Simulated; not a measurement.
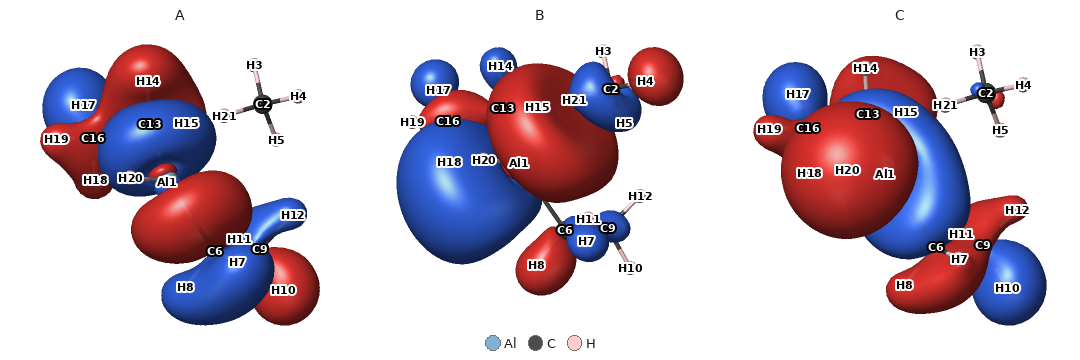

C$_{4}$H$_{11}$Al···CH$_{4}$. Three frontier orbitals at ±0.06 Å⁻³ᐟ² (blue and red are the two phases), in no order.

Computed with RKS PBE/6-31G* in the program.

| atom | x (Å) | y (Å) | z (Å) |
| --- | --- | --- | --- |
| Al | 0.2296 | -0.9383 | -0.5674 |
| C | -0.1206 | -0.5534 | 2.4512 |
| H | -1.0847 | -0.0247 | 2.4528 |
| H | 0.2078 | -0.7425 | 3.4847 |
| H | 0.6436 | 0.0714 | 1.9578 |
| C | 2.1283 | -0.3515 | -0.6522 |
| H | 2.7252 | -0.9630 | 0.0540 |
| H | 2.5001 | -0.6574 | -1.6541 |
| C | 2.4149 | 1.1473 | -0.4363 |
| H | 3.4865 | 1.3930 | -0.5616 |
| H | 1.8505 | 1.7787 | -1.1461 |
| H | 2.1281 | 1.4785 | 0.5793 |
| C | -1.3033 | 0.2837 | -0.9085 |
| H | -2.1520 | 0.0027 | -0.2551 |
| H | -1.0421 | 1.3247 | -0.6384 |
| C | -1.7628 | 0.2329 | -2.3848 |
| H | -2.6344 | 0.8881 | -2.5730 |
| H | -0.9655 | 0.5594 | -3.0778 |
| H | -2.0595 | -0.7876 | -2.6892 |
| H | -0.0620 | -2.5277 | -0.4717 |
| H | -0.2348 | -1.5313 | 1.9492 |

Question: Which picture is the HOMO−1, the HOMO and the LUMO?

Answer: C is the HOMO−1 (−6.03 eV). It lies mainly on H20 (about 30 %), Al1 (about 25 %), C6 (about 15 %) and C13 (about 15 %). A is the HOMO (−5.56 eV). Its weight (Hirshfeld) is mainly on C13 (about 25 %), C6 (about 25 %) and Al1 (about 20 %). B is the LUMO (−1.07 eV). Its weight (Hirshfeld) is mainly on Al1 (about 55 %) and C2 (about 5 %).

Question: What is the HOMO–LUMO gap?

Answer: 4.49 eV between the orbital energies.

The PBE/6-31G* relaxation behind this (21 atoms in its input) took 63 s on 4 threads of Arm Neoverse V2, with a peak memory of 0.19 GiB. Command: `dft run input.yaml --threads 4 --pin off --max-ram 5120MiB --backend cpu --events-out ev --progress --plain --runs-dir out`. The host was shared, so the time is rough. The program was a development build.
